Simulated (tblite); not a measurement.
**Geometry relaxation, with input and output: C4H8O3SSi (part 4 of 4)**

Continued. System: C4H8O3SSi. Method: GFN2-xTB geometry optimisation, gas phase (tblite 0.8.0). It belongs to a series of runs on one base structure; here: H on C replaced by OCOCH3.

Geometry of the input (Å):
```
C  2.8582  0.4544  -0.1999
C  1.8572  -0.4271  0.4617
O  2.2186  -1.4661  1.1083
O  0.5281  -0.0648  0.3590
C  -0.5152  -0.8003  0.9456
C  -1.5512  -1.0030  -0.1787
O  -1.5440  0.1664  -0.9484
Si -2.2185  1.3583  0.1050
S  -1.4842  0.4108  1.9264
H  3.1450  -0.0028  -1.1594
H  3.7292  0.4835  0.4930
H  2.4370  1.4874  -0.3587
H  -0.2735  -1.6895  1.5018
H  -2.5299  -1.0079  0.3636
H  -1.3865  -1.8991  -0.7619
H  -3.6651  1.3400  0.0152
H  -1.6121  2.6719  -0.0847
```

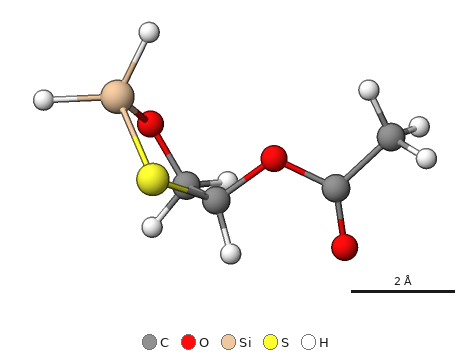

Figure 1. The geometry at step 98 of the log (ball-and-stick view, seen at a tilt).

## Trajectory as extended XYZ, continued
```
17
Properties=species:S:1:pos:R:3:forces:R:3 step=96 energy=-814.02835
C     2.8970    0.3124   -0.1238   -0.0030   0.0010  -0.0010
C     1.7922   -0.5239    0.4564   -0.0040   0.0010  -0.0040
O     1.9099   -1.6300    0.9065    0.0100   0.0040  -0.0090
O     0.6176    0.1312    0.3915   -0.0060  -0.0030   0.0010
C    -0.5272   -0.5102    0.9235   -0.0060   0.0020   0.0060
C    -1.4380   -0.9891   -0.2053   -0.0010   0.0010   0.0010
O    -2.1368    0.0806   -0.7649   -0.0050   0.0000  -0.0040
Si   -2.4245    1.3988    0.1407   -0.0010   0.0000  -0.0070
S    -1.4272    0.7042    1.9197   -0.0030   0.0050   0.0020
H     3.2032   -0.1241   -1.0726    0.0080  -0.0030   0.0030
H     3.7517    0.2941    0.5475   -0.0030  -0.0030  -0.0030
H     2.5562    1.3300   -0.2833    0.0020   0.0030   0.0060
H    -0.2144   -1.3409    1.5635   -0.0020  -0.0020  -0.0010
H    -2.1455   -1.7252    0.1901   -0.0080   0.0010   0.0060
H    -0.8352   -1.4548   -0.9910    0.0090  -0.0010  -0.0010
H    -3.8377    1.5205    0.4406    0.0080  -0.0040   0.0030
H    -1.7480    2.5385   -0.4510    0.0050  -0.0040   0.0020
17
Properties=species:S:1:pos:R:3:forces:R:3 step=98 energy=-814.02841
C     2.8973    0.3116   -0.1242   -0.0030   0.0050   0.0010
C     1.7915   -0.5240    0.4550   -0.0030  -0.0030  -0.0090
O     1.9084   -1.6317    0.9014    0.0050   0.0050  -0.0070
O     0.6176    0.1329    0.3936    0.0020  -0.0070   0.0030
C    -0.5273   -0.5090    0.9248   -0.0060   0.0040   0.0050
C    -1.4369   -0.9884   -0.2050    0.0000   0.0030   0.0040
O    -2.1325    0.0822   -0.7674    0.0000  -0.0080  -0.0010
Si   -2.4248    1.3983    0.1397   -0.0060  -0.0020   0.0030
S    -1.4286    0.7057    1.9202    0.0010  -0.0020  -0.0090
H     3.2046   -0.1249   -1.0728    0.0030   0.0000   0.0050
H     3.7515    0.2925    0.5477   -0.0040  -0.0040  -0.0010
H     2.5575    1.3297   -0.2828    0.0020   0.0040   0.0020
H    -0.2148   -1.3396    1.5651   -0.0020   0.0000  -0.0020
H    -2.1468   -1.7222    0.1910   -0.0030   0.0020   0.0010
H    -0.8334   -1.4567   -0.9889    0.0020   0.0030   0.0050
H    -3.8381    1.5151    0.4406    0.0020  -0.0020   0.0020
H    -1.7520    2.5405   -0.4501    0.0100   0.0030  -0.0030
17
Properties=species:S:1:pos:R:3:forces:R:3 step=100 energy=-814.02846
C     2.8988    0.3097   -0.1243    0.0000   0.0040   0.0000
C     1.7903   -0.5244    0.4517    0.0020  -0.0010  -0.0040
O     1.9049   -1.6351    0.8915   -0.0020  -0.0040  -0.0040
O     0.6185    0.1365    0.3970    0.0040  -0.0020   0.0030
C    -0.5273   -0.5051    0.9269    0.0010  -0.0020  -0.0020
C    -1.4344   -0.9864   -0.2041   -0.0020  -0.0010   0.0040
O    -2.1312    0.0823   -0.7684    0.0020  -0.0030   0.0020
Si   -2.4287    1.3972    0.1386    0.0000   0.0000   0.0040
S    -1.4304    0.7095    1.9199    0.0010  -0.0030  -0.0080
H     3.2079   -0.1276   -1.0719    0.0000   0.0050   0.0000
H     3.7517    0.2875    0.5492   -0.0050  -0.0020   0.0030
H     2.5623    1.3289   -0.2820    0.0010   0.0040  -0.0020
H    -0.2158   -1.3358    1.5676    0.0000   0.0010   0.0020
H    -2.1437   -1.7207    0.1918   -0.0030  -0.0020  -0.0010
H    -0.8288   -1.4546   -0.9867   -0.0010   0.0040   0.0080
H    -3.8417    1.5083    0.4416   -0.0050   0.0000   0.0000
H    -1.7593    2.5418   -0.4504    0.0080   0.0020  -0.0050
```

## Summary

- outcome: converged
- total energy: −814.0285 eV
- hardware: 1 CPU thread, shared host
- wall time: 1.5 s
- peak memory: 0.18 GiB

Hardware: one thread of Arm Neoverse N1. The machine was shared with other jobs.
